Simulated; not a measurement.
Input file:

```
crystal:
  periodic: [false, false, false]
  atoms:
    - {symbol: C, position_ang: [-2.052490, -0.368188, -0.205250]}
    - {symbol: C, position_ang: [0.668213, -0.464404, -0.454494]}
    - {symbol: Si, position_ang: [-0.573708, -0.523879, 1.004596]}
    - {symbol: Si, position_ang: [-0.782770, 0.159076, -1.541130]}
    - {symbol: H, position_ang: [-2.494423, -1.360633, -0.435277]}
    - {symbol: H, position_ang: [-2.873461, 0.328926, 0.049238]}
    - {symbol: H, position_ang: [-0.539494, -1.766223, 1.858475]}
    - {symbol: H, position_ang: [-0.449128, 0.681544, 1.898698]}
    - {symbol: H, position_ang: [1.568363, 0.172051, -0.357657]}
    - {symbol: H, position_ang: [0.990757, -1.483786, -0.754473]}
    - {symbol: H, position_ang: [-0.929734, -0.491426, -2.893518]}
    - {symbol: H, position_ang: [-0.746631, 1.653449, -1.724199]}
basis:
  gaussian:
    orbitals: def2-TZVPD
hamiltonian:
  xc: {name: PBE0}
output: {forces: true, orbitals: {seedname: orbitals}}
```

Run with:

```sh
dft run input.yaml --threads 2 --pin off --max-ram 4350MiB --events-out events.jsonl --progress --plain --runs-dir runs
```

Geometry: PBE-D3(BJ)/def2-SVP.

Theory: isolated molecule in a Gaussian basis; Kohn-Sham density functional theory, functional PBE0.

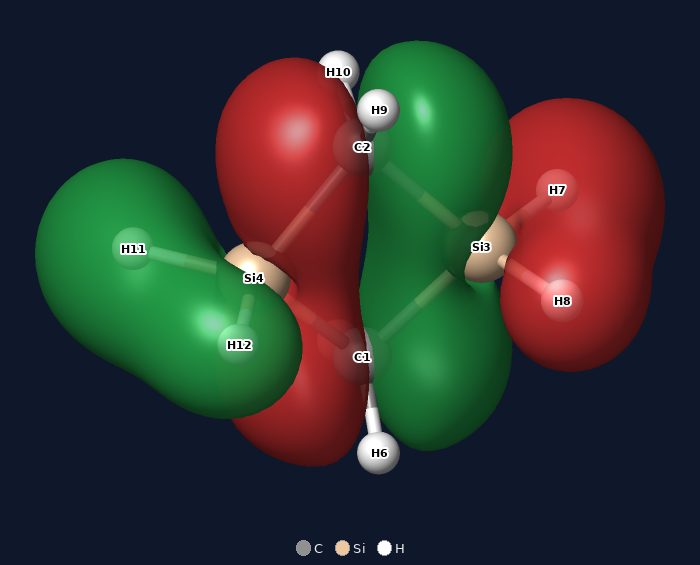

C₂H₈Si₂. The HOMO at ±0.06 Å⁻³ᐟ² (green and red are the two phases), seen at a tilt.

### What is the character of this orbital?

It lies mainly on C1 (about 20 %), C2 (about 20 %), Si3 (about 15 %), Si4 (about 15 %), H7 (about 10 %) and H11 (about 10 %). Its energy is −7.73 eV.

Timing: the run behind this (12 atoms in its input) took 16 s on 2 threads of Intel Xeon at 2.5 GHz (Skylake/Cascade Lake). The host was shared, so the time is rough. The program was a development build.
